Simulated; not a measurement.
## Simulated STM of Au(110) with every third atom of each close-packed row removed

What would an STM show on Au(110) with every third atom of each close-packed row removed at several biases?

Main program and level: unnamed code; plane-wave DFT, PBE, built-in PAW, in the first sound run; inputs show where later runs differ.

### Step 1. Starting point

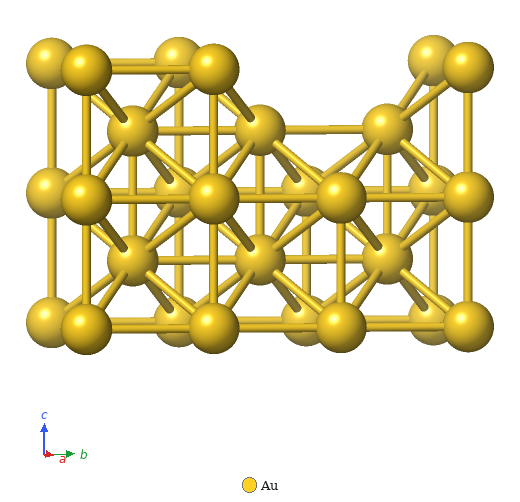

The starting structure, seen from the side, with the c axis up (gold yellow). Some periodic images of atoms are drawn too.

The cell holds 14 atoms: 14 Au. Its edges and angles: a = 4.080 Å, b = 8.655 Å, c = 22.770 Å, α = 90.0°, β = 90.0°, γ = 90.0°. Vacuum lies along c.

### Step 2. Relaxation

The structure is relaxed first, because levels and dipoles at a surface follow the positions of the outer atoms.

File input.yaml:

```yaml
crystal:
  lattice:
    - [4.08, 0.0, 0.0]
    - [0.0, 8.6549870017, 0.0]
    - [0.0, 0.0, 22.7699913345]
  atoms:
    - { symbol: Au, position: [0.0, 0.0, 0.3732983415] }
    - { symbol: Au, position: [0.0, 0.33333333, 0.3732983415] }
    - { symbol: Au, position: [0.0, 0.66666667, 0.3732983415] }
    - { symbol: Au, position: [0.5, 0.16666667, 0.4366491707] }
    - { symbol: Au, position: [0.5, 0.5, 0.4366491707] }
    - { symbol: Au, position: [0.5, 0.83333333, 0.4366491707] }
    - { symbol: Au, position: [0.0, 0.0, 0.5] }
    - { symbol: Au, position: [0.0, 0.33333333, 0.5] }
    - { symbol: Au, position: [0.0, 0.66666667, 0.5] }
    - { symbol: Au, position: [0.5, 0.16666667, 0.5633508293] }
    - { symbol: Au, position: [0.5, 0.5, 0.5633508293] }
    - { symbol: Au, position: [0.5, 0.83333333, 0.5633508293] }
    - { symbol: Au, position: [0.0, 0.0, 0.6267016585] }
    - { symbol: Au, position: [0.0, 0.33333333, 0.6267016585] }
kpoints:
  mp_grid: { grid: [7, 4, 1] }
hamiltonian:
  xc: pbe
scf:
  occupations: { method: fermi_dirac, width: 0.1 }
  convergence: { dr2_threshold: 1.0e-08 }
efield:
  axis: 3
  dipole_correction: true
  ramp_position: 0.97
  ramp_width: 0.06
relax:
  f_tol: 0.015
  max_steps: 90
  constraints: [{ sites: [0, 1, 2, 3, 4, 5] }]
output:
  write_potential: true
  write_density: true
  volumetric_format: npy
```

The run is started by

```sh
dft run input.yaml --threads 4 --pin off --max-ram 6144MiB --backend cpu --events-out ev --progress --plain --runs-dir out
```

Numbers of over 12 decimals in the logs are rounded to 6 here.

The program printed:

```text
Engine: dft, aarch64-unknown-linux-gnu
Pseudopotentials: kind: paw
Pseudopotential: Au, paw, valence charge 19, recommended cutoff 420 eV (normal), Au.paw
Functional definition: PBE
  parameter kappa = 0.804
  parameter beta = 0.066725
  exchange = pbe_x(kappa = kappa, mu = beta*pi^2/3)
  correlation = pbe_c(beta = beta)
Crystal: 14 atoms, lattice volume = 804.062 Å³
Basis set: ecut = 420 eV, 15665 PW (Γ), exchange–correlation on 60×120×320 points (8 copies of the dense FFT grid, shifted against one another)
Bands: 160, of which v1, the nominal top of the filled ones, is band 133 counted from 1 (132 counted from 0)
Symmetry: 4 space group operations
Space group: Pmm2 (ITA 25), of the structure as read, at distance tolerance 9.3e-5 Å
k-points: 12 of 28
Non-local potential: Au, projectors of the file, l = 0: 3, l = 1: 2, l = 2: 2, l = 3: 1
PAW form: soft (Blöchl's): semilocal exchange-correlation on the pseudo side does not see the compensation charge
PAW one-centre angular grid: Au, 590 points (default); XC on 64 Gauss nodes
Initial density: superposition of atomic densities (neutral atoms: chi_scale 0, normalization atom), corrected by the library's trained network
Initial wavefunctions: pseudopotential atomic-orbital guess
Functional: x = pbe(κ = 0.804, μ = 0.219515), c = pbe(β = 0.066725)
SCF iter   1: F=—  HF=-184086.153209 eV  |F-HF|=—  |Δ(HF+E_count)|=         —  Δρ=2.02e-3  dr2=2.36e-1  ethr=1.77e-3  p=0.009 e·Å  D=1.92e-3 V/Å  ΔV_dip=-0.04 eV  dr2_dipole=8.54e-3  V_vac-E_F(+/−)=4.66/4.70 eV  ⟨swp⟩=6.9  Hψ=7749  notcnv=0  defer=112
efield: sawtooth ramp at fractional position 0.9700 (set: `efield.ramp_position`, or a place that a band, a saddle search or an elastic batch's reference lends), width 0.0600; the density the first Hamiltonian is built on has a dipole p = 0.009 e·Å; the dipole correction subtracts the counter field D = 1.92e-3 V/Å, which shifts the + side's vacuum level by -0.04 eV against the − side's; the planar-averaged density in the ramp window peaks in size at 1.1e-5 e/Å³
preconditioner: auto → LDOS  [metal: Δε(μ)=0.139 eV  Ē_g=8.308 eV  σ=0.100 eV  W_gap=0.33  n_scr=172 (ndim 8)  ℏωp=16.3 eV  f_vac=0.631  D(μ)=4.00/eV (n_scr^D=16)  β→1.0]
SCF iter   2: F=—  HF=-184086.201954 eV  |F-HF|=—  |Δ(HF+E_count)|=   4.87e-2  Δρ=2.08e-3  dr2=1.47e-1  ethr=8.87e-5  p=0.013 e·Å  D=2.95e-3 V/Å  ΔV_dip=-0.07 eV  dr2_dipole=4.25e-4  V_vac-E_F(+/−)=5.03/5.10 eV  ⟨swp⟩=3.2  Hψ=4835  notcnv=0  defer=172
SCF iter   3: F=—  HF=-184086.176469 eV  |F-HF|=—  |Δ(HF+E_count)|=   2.55e-2  Δρ=3.83e-4  dr2=1.90e-3  ethr=5.54e-5  p=0.013 e·Å  D=2.88e-3 V/Å  ΔV_dip=-0.07 eV  dr2_dipole=1.83e-7  V_vac-E_F(+/−)=4.94/5.01 eV  ⟨swp⟩=2.2  Hψ=2660  notcnv=0  defer=172
SCF iter   4: F=—  HF=-184086.176418 eV  |F-HF|=—  |Δ(HF+E_count)|=   5.07e-5  Δρ=1.35e-4  dr2=1.77e-4  ethr=7.14e-7  p=0.013 e·Å  D=2.87e-3 V/Å  ΔV_dip=-0.07 eV  dr2_dipole=3.22e-6  V_vac-E_F(+/−)=4.95/5.01 eV  ⟨swp⟩=2.0  Hψ=2686  notcnv=0  defer=172
SCF iter   5: F=—  HF=-184086.176417 eV  |F-HF|=—  |Δ(HF+E_count)|=   7.26e-7  Δρ=3.95e-5  dr2=1.86e-5  ethr=6.65e-8  p=0.013 e·Å  D=2.89e-3 V/Å  ΔV_dip=-0.07 eV  dr2_dipole=1.69e-7  V_vac-E_F(+/−)=4.95/5.02 eV  ⟨swp⟩=2.1  Hψ=2693  notcnv=0  defer=172
SCF iter   6: F=—  HF=-184086.176578 eV  |F-HF|=—  |Δ(HF+E_count)|=   1.60e-4  Δρ=1.21e-5  dr2=1.38e-6  ethr=6.99e-9  p=0.013 e·Å  D=2.87e-3 V/Å  ΔV_dip=-0.07 eV  dr2_dipole=2.05e-8  V_vac-E_F(+/−)=4.95/5.02 eV  ⟨swp⟩=3.7  Hψ=4198  notcnv=0  defer=172
SCF iter   7: F=—  HF=-184086.176579 eV  |F-HF|=—  |Δ(HF+E_count)|=   8.43e-7  Δρ=4.48e-6  dr2=1.72e-7  ethr=5.21e-10  p=0.013 e·Å  D=2.87e-3 V/Å  ΔV_dip=-0.07 eV  dr2_dipole=8.16e-9  V_vac-E_F(+/−)=4.95/5.02 eV  ⟨swp⟩=2.0  Hψ=2690  notcnv=0  defer=172
SCF iter   8: F=—  HF=-184086.176579 eV  |F-HF|=—  |Δ(HF+E_count)|=   2.39e-7  Δρ=1.19e-6  dr2=1.57e-8  ethr=6.47e-11  p=0.013 e·Å  D=2.86e-3 V/Å  ΔV_dip=-0.07 eV  dr2_dipole=7.37e-12  V_vac-E_F(+/−)=4.95/5.02 eV  ⟨swp⟩=2.0  Hψ=2680  notcnv=0  defer=172
SCF iter   9: F=-184086.176579 eV  HF=-184086.176579 eV  |F-HF|=1.32e-8  |Δ(HF+E_count)|=   3.17e-8  Δρ=4.48e-7  dr2=1.92e-9  ethr=3.76e-12  p=0.013 e·Å  D=2.86e-3 V/Å  ΔV_dip=-0.07 eV  dr2_dipole=3.68e-11  V_vac-E_F(+/−)=4.95/5.02 eV  ⟨swp⟩=9.9  Hψ=12529  notcnv=0
SCF 1 converged in 9 iterations: F = -184086.176579 eV  dr2 = 1.92e-9
  greatest PAW one-centre occupation: 1.000 electrons in one spin orbital (limit 2), on the Au atom at site 9 (counted from 0), in its partial waves of l = 0
relax step   1: F+E_penalty+E_count = -184086.17657888 eV  Δ(F+E_penalty+E_count) = +0.000e0 eV  max|allowed force component| = 7.947e-1 eV/Å  Δτ_max = 0.0000 Å  (9 SCF iters, accepted)
Initial density: handed on by an earlier stage of this run
Initial wavefunctions: those handed on with the density
iter 1 solved again at ethr=8.29e-5 eV; its pass at ethr=3.10e-3 eV (dr2=2.21e-1 eV) is discarded
SCF iter   1: F=—  HF=-184086.494282 eV  |F-HF|=—  |Δ(HF+E_count)|=         —  Δρ=4.91e-3  dr2=2.19e-1  ethr=8.29e-5  p=0.013 e·Å  D=2.86e-3 V/Å  ΔV_dip=-0.07 eV  dr2_dipole=2.04e-2  V_vac-E_F(+/−)=5.00/5.06 eV  ⟨swp⟩=1.6  Hψ=7697  notcnv=0  defer=155
efield: sawtooth ramp at fractional position 0.9700 (set: `efield.ramp_position`, or a place that a band, a saddle search or an elastic batch's reference lends), width 0.0600; the density the first Hamiltonian is built on has a dipole p = 0.013 e·Å; the dipole correction subtracts the counter field D = 2.86e-3 V/Å, which shifts the + side's vacuum level by -0.07 eV against the − side's; the planar-averaged density in the ramp window peaks in size at 1.2e-5 e/Å³
preconditioner: auto → LDOS  [metal: Δε(μ)=0.090 eV  Ē_g=8.320 eV  σ=0.100 eV  W_gap=0.22  n_scr=172 (ndim 8)  ℏωp=16.3 eV  f_vac=0.629  D(μ)=3.82/eV (n_scr^D=16)  β→1.0]
SCF iter   2: F=—  HF=-184086.505363 eV  |F-HF|=—  |Δ(HF+E_count)|=   1.11e-2  Δρ=3.18e-3  dr2=2.49e-1  ethr=8.22e-5  p=0.022 e·Å  D=5.00e-3 V/Å  ΔV_dip=-0.11 eV  dr2_dipole=2.50e-2  V_vac-E_F(+/−)=4.95/5.06 eV  ⟨swp⟩=2.0  Hψ=3328  notcnv=0  defer=155
SCF iter   3: F=—  HF=-184086.454161 eV  |F-HF|=—  |Δ(HF+E_count)|=   5.12e-2  Δρ=6.80e-4  dr2=4.62e-3  ethr=8.22e-5  p=0.015 e·Å  D=3.32e-3 V/Å  ΔV_dip=-0.08 eV  dr2_dipole=1.64e-4  V_vac-E_F(+/−)=4.99/5.07 eV  ⟨swp⟩=2.0  Hψ=3033  notcnv=0  defer=155
SCF iter   4: F=—  HF=-184086.453485 eV  |F-HF|=—  |Δ(HF+E_count)|=   6.77e-4  Δρ=2.55e-4  dr2=7.36e-4  ethr=1.74e-6  p=0.014 e·Å  D=3.12e-3 V/Å  ΔV_dip=-0.07 eV  dr2_dipole=4.94e-7  V_vac-E_F(+/−)=4.99/5.06 eV  ⟨swp⟩=2.4  Hψ=3099  notcnv=0  defer=155
[...]
SCF iter   8: F=-184086.466794 eV  HF=-184086.466794 eV  |F-HF|=4.86e-9  |Δ(HF+E_count)|=   6.18e-8  Δρ=6.35e-7  dr2=5.19e-9  ethr=3.76e-12  p=0.012 e·Å  D=2.62e-3 V/Å  ΔV_dip=-0.06 eV  dr2_dipole=4.06e-12  V_vac-E_F(+/−)=5.00/5.06 eV  ⟨swp⟩=10.2  Hψ=13288  notcnv=0
SCF 3 converged in 8 iterations: F = -184086.466794 eV  dr2 = 5.19e-9
relax step   3: F+E_penalty+E_count = -184086.46679403 eV  Δ(F+E_penalty+E_count) = -1.332e-2 eV  max|allowed force component| = 2.881e-2 eV/Å  Δτ_max = 0.0591 Å  (8 SCF iters, accepted)
SCF iter   1: F=—  HF=-184086.467237 eV  |F-HF|=—  |Δ(HF+E_count)|=         —  Δρ=2.65e-4  dr2=4.65e-4  ethr=1.60e-6  p=0.012 e·Å  D=2.62e-3 V/Å  ΔV_dip=-0.06 eV  dr2_dipole=7.54e-6  V_vac-E_F(+/−)=5.00/5.06 eV  ⟨swp⟩=3.6  Hψ=4688  notcnv=0  defer=168
efield: sawtooth ramp at fractional position 0.9700 (set: `efield.ramp_position`, or a place that a band, a saddle search or an elastic batch's reference lends), width 0.0600; the density the first Hamiltonian is built on has a dipole p = 0.012 e·Å; the dipole correction subtracts the counter field D = 2.62e-3 V/Å, which shifts the + side's vacuum level by -0.06 eV against the − side's; the planar-averaged density in the ramp window peaks in size at 5.6e-6 e/Å³
preconditioner: auto → LDOS  [metal: Δε(μ)=0.051 eV  Ē_g=8.298 eV  σ=0.100 eV  W_gap=0.13  n_scr=172 (ndim 8)  ℏωp=16.3 eV  f_vac=0.627  D(μ)=3.77/eV (n_scr^D=16)  β→1.0]
SCF iter   2: F=—  HF=-184086.467242 eV  |F-HF|=—  |Δ(HF+E_count)|=   5.08e-6  Δρ=1.73e-4  dr2=4.59e-4  ethr=1.75e-7  p=0.011 e·Å  D=2.48e-3 V/Å  ΔV_dip=-0.06 eV  dr2_dipole=1.20e-5  V_vac-E_F(+/−)=5.01/5.06 eV  ⟨swp⟩=2.3  Hψ=3689  notcnv=0  defer=169
SCF iter   3: F=—  HF=-184086.467116 eV  |F-HF|=—  |Δ(HF+E_count)|=   1.26e-4  Δρ=3.47e-5  dr2=1.11e-5  ethr=1.73e-7  p=0.011 e·Å  D=2.55e-3 V/Å  ΔV_dip=-0.06 eV  dr2_dipole=6.96e-8  V_vac-E_F(+/−)=5.00/5.06 eV  ⟨swp⟩=2.0  Hψ=2938  notcnv=0  defer=169
SCF iter   4: F=—  HF=-184086.467255 eV  |F-HF|=—  |Δ(HF+E_count)|=   1.39e-4  Δρ=1.22e-5  dr2=1.70e-6  ethr=4.17e-9  p=0.011 e·Å  D=2.53e-3 V/Å  ΔV_dip=-0.06 eV  dr2_dipole=2.56e-9  V_vac-E_F(+/−)=5.00/5.06 eV  ⟨swp⟩=3.0  Hψ=3622  notcnv=0  defer=169
SCF iter   5: F=—  HF=-184086.467254 eV  |F-HF|=—  |Δ(HF+E_count)|=   2.76e-7  Δρ=2.99e-6  dr2=8.49e-8  ethr=6.39e-10  p=0.011 e·Å  D=2.53e-3 V/Å  ΔV_dip=-0.06 eV  dr2_dipole=1.24e-10  V_vac-E_F(+/−)=5.00/5.06 eV  ⟨swp⟩=2.0  Hψ=2665  notcnv=0  defer=169
SCF iter   6: F=-184086.467255 eV  HF=-184086.467254 eV  |F-HF|=9.05e-9  |Δ(HF+E_count)|=   1.22e-8  Δρ=7.75e-7  dr2=7.48e-9  ethr=3.76e-12  p=0.011 e·Å  D=2.53e-3 V/Å  ΔV_dip=-0.06 eV  dr2_dipole=2.76e-14  V_vac-E_F(+/−)=5.00/5.06 eV  ⟨swp⟩=10.6  Hψ=13448  notcnv=0
SCF 4 converged in 6 iterations: F = -184086.467255 eV  dr2 = 7.48e-9
relax step   4: F+E_penalty+E_count = -184086.46725451 eV  Δ(F+E_penalty+E_count) = -4.605e-4 eV  max|allowed force component| = 8.683e-3 eV/Å  Δτ_max = 0.0118 Å  (6 SCF iters, accepted)
NSCF: frozen V_eff on 12 k-points
the search or the solves at the SCF's close may have found levels that the self-consistency loop had missed (the run counts none). By its estimate they hold under 1e-12 electrons; where the run keeps them, the occupations were computed again with them
the band table was solved once a step of the walk had ended and its energy, with any forces and stress, was formed, with the checks that follow a solve (9890 applications of the Hamiltonian). They found nothing against the state; the energy, forces and stress were not computed again (output.eigenvalues in the input reference)
WARN: The output density's exchange-correlation potential varies sharply where the density is thin. Do not read a vacuum level from v_tot or v_xc, or from such a field of the output density. On a cell that repeats whose density bears no net charge and no dipole along the vacuum's axis use v_es (v_loc + v_h of the components); under efield.dipole_correction with no amplitude use v_es + v_field, which holds any externa [...]
SCF converged after 6 iterations
Free energy (F): -184086.467255 eV
Harris-Foulkes:  -184086.467254 eV  (|F-HF|=9.05e-9)
Internal energy: -184086.339438 eV  (E = F + TS)
E sigma→0 (E₀):  -184086.403346 eV
Entropy (-TS):   -0.127817 eV (-9.130 meV/atom)
Fermi energy:    2.486419 eV
Dipole field:    D = 0.002526 V/Å  (p = 0.011225 e·Å, saw-weighted, corrected)
Work function:   Φ+ = 5.0041 eV   Φ− = 5.0616 eV
Levels:          The Fermi level and band energies are counted from a zero that moves with the ramp; work functions are not
--- Per-component energies (eV) ---
  E_band       = -7561.312219
  E_kinetic    = 8458.117868
  E_local      = -354977.072008  (includes V_loc(G=0)·N_el)
  E_nonlocal   = 1043.307078
  E_hartree    = 173409.931846
  E_xc         = -3180.057768
  E_vxc        = -3835.867209  (∫ρ·V_xc dr)
  E_paw        = -135898.021194  (= ΣΔE_a)
  E_vpaw       = -5069.775823  (= ΣTr[D̂ρ^β])
  E_aug_tail   = 0.020232  (compensation charges beyond the density's cutoff)
  E_efield     = 0.000014  (sawtooth field / dipole correction)
  E_vefield    = 0.084211  (∫n·V_field dr)
  E_ewald      = 127057.434494
  E_smearing   = -0.127817  (= −TS)
  E_closure    = -0.000000  (closes the sum)
  Σ components = -184086.467255   (vs F -184086.467255, Δ=0.00e0)
--- Forces (eV/Å), atoms counted from 1 ---
  atom   1  Au    -0.00000000     0.01335423     0.16331871
  atom   2  Au    -0.00000000    -0.01335423     0.16331871
  atom   3  Au    -0.00000000     0.00000000     0.38696582
  atom   4  Au     0.00000000     0.00000000    -0.28978972
  atom   5  Au     0.00000000     0.20208232    -0.21008503
  atom   6  Au     0.00000000    -0.20208232    -0.21008503
  atom   7  Au    -0.00000000    -0.00609822    -0.00372415
  atom   8  Au     0.00000000     0.00609822    -0.00372415
  atom   9  Au    -0.00000000    -0.00000000     0.00449448
  atom  10  Au     0.00000000    -0.00000000    -0.00868295
  atom  11  Au     0.00000000     0.00102156    -0.00069150
  atom  12  Au    -0.00000000    -0.00102156    -0.00069150
  atom  13  Au     0.00000000     0.00153509     0.00467821
  atom  14  Au    -0.00000000    -0.00153509     0.00467821
  max |Σ_I F_I| component: 1.99e-5 eV/Å
--- Band table (eV; the first three rows and the last of 12) ---
  k-point 0: bands = [... 129 lower, 0.9450, 1.0488, 1.2041, 1.3948, 2.7113, 2.7666, 3.5426, 5.3185, ... 23 higher]
  k-point 1: bands = [... 129 lower, 1.1449, 1.3208, 1.5064, 1.7665, 2.1829, 3.3966, 3.9484, 4.3710, ... 23 higher]
  k-point 2: bands = [... 129 lower, 1.1444, 1.5433, 1.6414, 2.7890, 2.8047, 3.3188, 3.6727, 3.7999, ... 23 higher]
  k-point 11: bands = [... 129 lower, 1.4489, 1.5670, 1.7572, 2.6311, 3.0304, 3.2432, 3.3409, 3.4164, ... 23 higher]
--- Relaxed structure (4 steps of the walk, 4 accepted, 0 SCFs on fresh bases) ---
  F+E_penalty+E_count = -184086.46725451 eV   max|allowed force component| = 8.683e-3 eV/Å
  atoms:
    - { symbol: Au, position: [0.0, 1.6666666697544893e-9, 0.373298] }
    - { symbol: Au, position: [0.0, 0.333333, 0.373298] }
    - { symbol: Au, position: [0.0, 0.666667, 0.373298] }
    - { symbol: Au, position: [0.5, 0.166667, 0.436649] }
    - { symbol: Au, position: [0.5, 0.500000, 0.436649] }
    - { symbol: Au, position: [0.5, 0.833333, 0.436649] }
    - { symbol: Au, position: [-6.649119006657669e-19, -0.00173868, 0.502807] }
    - { symbol: Au, position: [-1.0743943884914317e-18, 0.335072, 0.502807] }
    - { symbol: Au, position: [-3.2165189463192285e-18, 0.666667, 0.510383] }
    - { symbol: Au, position: [0.5, 0.166667, 0.571876] }
    - { symbol: Au, position: [0.5, 0.505364, 0.574634] }
    - { symbol: Au, position: [0.5, 0.827969, 0.574634] }
    - { symbol: Au, position: [-2.7027307356754e-19, -0.00110534, 0.627994] }
    - { symbol: Au, position: [-5.305965885885774e-19, 0.334439, 0.627994] }
```

Elapsed: 2.5 min, on 4 threads of Arm Neoverse V2, shared host; peak memory 2.9 GiB; 9.5 min of CPU time.

Step by step:

```csv
step,energy less that of the first step (eV),largest force component (eV/Å)
1,0.0000,0.7947
2,-0.2769,0.1521
3,-0.2902,0.0288
4,-0.2907,0.0087
```

Forces are held to the 4 operations that the run works with; a distortion that breaks them can't arise in this run.

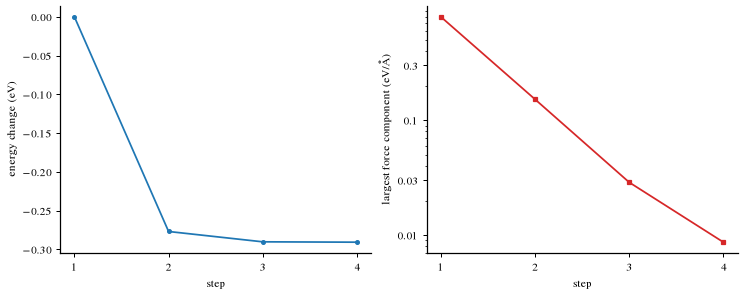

Energy and largest force along the relaxation.

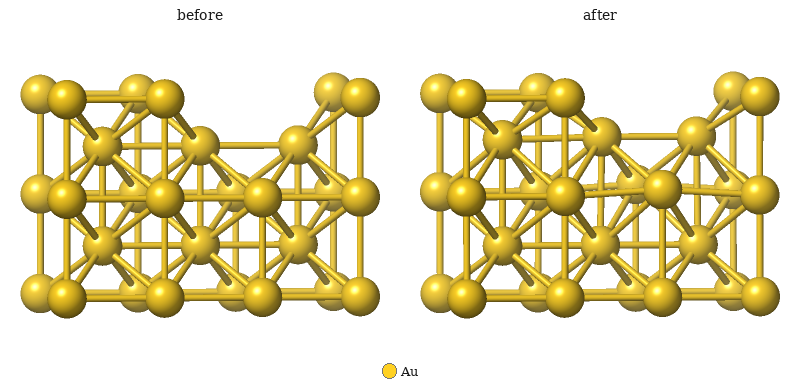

The structure before and after the relaxation, drawn at the same scale.

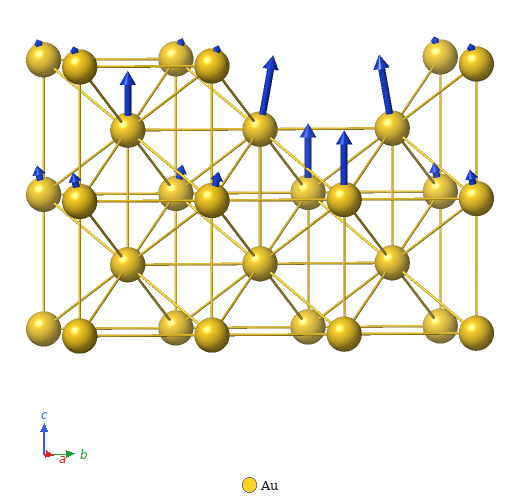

Displacements in the relaxation, exaggerated; the longest in the cell stands for 0.26 Å. Some periodic images of atoms are drawn too.

The atoms that moved most (Å):

```csv
atom,dx,dy,dz,length
Au11,0.000,0.046,0.257,0.261
Au12,0.000,-0.046,0.257,0.261
Au9,0.000,0.000,0.236,0.236
Au10,0.000,0.000,0.194,0.194
Au8,0.000,0.015,0.064,0.066
Au7,0.000,-0.015,0.064,0.066
Au14,0.000,0.010,0.029,0.031
Au13,0.000,-0.010,0.029,0.031
```

Final coordinates:

```cif
data_structure
_symmetry_space_group_name_H-M 'P 1'
_symmetry_Int_Tables_number 1
_cell_length_a 4.0800
_cell_length_b 8.6550
_cell_length_c 22.7700
_cell_angle_alpha 90.000
_cell_angle_beta 90.000
_cell_angle_gamma 90.000
_cell_volume 804.06
loop_
_atom_site_label
_atom_site_type_symbol
_atom_site_fract_x
_atom_site_fract_y
_atom_site_fract_z
_atom_site_occupancy
Au1 Au 0.00000 0.00000 0.37330 1
Au2 Au 0.00000 0.33333 0.37330 1
Au3 Au 0.00000 0.66667 0.37330 1
Au4 Au 0.50000 0.16667 0.43665 1
Au5 Au 0.50000 0.50000 0.43665 1
Au6 Au 0.50000 0.83333 0.43665 1
Au7 Au 0.00000 0.99826 0.50281 1
Au8 Au 0.00000 0.33507 0.50281 1
Au9 Au 0.00000 0.66667 0.51038 1
Au10 Au 0.50000 0.16667 0.57188 1
Au11 Au 0.50000 0.50536 0.57463 1
Au12 Au 0.50000 0.82797 0.57463 1
Au13 Au 0.00000 0.99889 0.62799 1
Au14 Au 0.00000 0.33444 0.62799 1
```

This step gave:

```yaml
energy_at_zero_smearing: -184086.4033 eV
work_function_upper_face: 5.004 eV
work_function_lower_face: 5.062 eV
dipole_along_the_normal: 0.01122 e·Å
step_between_the_vacuum_levels: -0.05753 eV
```

The relaxation took 4 steps and lowered the energy by 0.29 eV; the largest force on the free atoms ends at 0.0087 eV/Å.

The work function of the upper face is 5.00 eV.

(Part 1 of 3 ends here.)

[Logs are printed without paths, hosts, clocks, repeated set-up lines and the standing remarks that a program may print on its own settings, such as how far it seeks lower states.]

[Hosts, paths, dates, database ids (printed as entryN), source tags and the programs' standing remarks are cut or masked in the printed files.]
